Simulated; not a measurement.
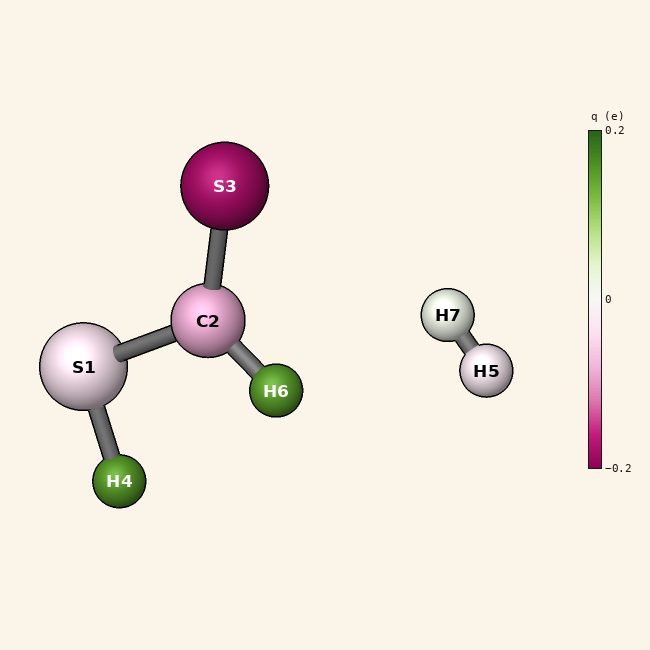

Atoms are coloured by their Mulliken charges. The computed structure is the end point of a PBE0-D4/def2-TZVP optimisation. No frequency run is at hand to confirm it as a minimum. Properties computed with RKS PBE0-D4/def2-TZVP.

Question: Which atom carries the highest charge (most positive or least negative)?

Answer: H4, H6 (0.15 e).

Question: And the lowest?

Answer: S3 (−0.18 e).

List the Mulliken charges.

```
atom  value (e)
  S1      −0.03
  C2      −0.08
  S3      −0.18
  H4       0.15
  H5      −0.02
  H6       0.15
  H7       0.02
```

Mulliken values depend strongly on the basis set and can even reverse the polarity of a bond.

Timing: a run of the PBE0-D4/def2-TZVP calculation behind this (7 atoms in its input) took 10 s of wall time on 2 threads of Intel Xeon 6975P-C. The host was shared, so the time is rough. The program was a development build.
